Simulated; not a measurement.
# The potential step between two gates: graphene 3 layers, AB

Two oppositely charged gates put a neutral stack in a displacement field D. The voltage between them is D/ε₀ times an electrical distance, shorter than the real one because the stack screens.

Set-up. Plane waves with PAW datasets (the program's set soft_1), PBE-D3(BJ); isolated slab, charged sheets 5 Å from the outer atoms behind model barriers, atoms held. Voltages count from the uncharged case.

```
  run  D/ε₀ (V/nm)  step in an electron's potential, upper less lower gate (eV)
run 1       −1.810                                                       −1.725
run 2        0.000                                                        0.000
run 3        0.905                                                        0.859
run 4        1.810                                                        1.725
run 5        2.714                                                        2.560
run 6        3.619                                                            ?
```

Q: Estimate the withheld value from the rows shown.

A least-squares line through the 5 rows shown has slope 0.9486 and intercept −0.0028; no row lies more than 0.012 eV off it. The size of the slope, 0.949 nm, is the electrical distance; the sheets are 1.678 nm apart, and screening reaches beyond the outer atoms. At 3.619 it gives 0.9486 × 3.619 + (−0.0028) = 3.430 eV, beyond the rows fitted. Rounding and scatter of the rows alone allow about ±0.015 eV there.

The run itself gives 3.375 eV: a miss of −0.055 eV, or 1.6 % of the value. Screening changes with the field.

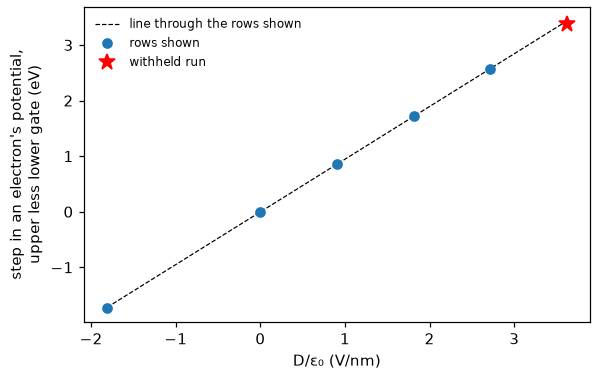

The fit and the withheld run.

**Limits.** The gates are model sheets, not atoms.

Wall times in the study that this comes from, which may hold more runs than are used here (PBE-D3(BJ), C, 6 atoms, cutoff 420 eV), all on 4 threads of Intel Xeon Platinum 8488C (Sapphire Rapids), shared host:

| run | k-mesh | runs | wall time |
| --- | --- | --- | --- |
| cell relaxation | 18×18×1 | 1 | 20 s |
| SCF, bands and DOS | 66×66×1 | 3 | 51 to 55 s each |
| SCF and bands | 66×66×1 | 3 | 50 to 54 s each |

[Logs are printed without paths, hosts, clocks, repeated set-up lines and the standing remarks that a program may print on its own settings, such as how far it seeks lower states.]
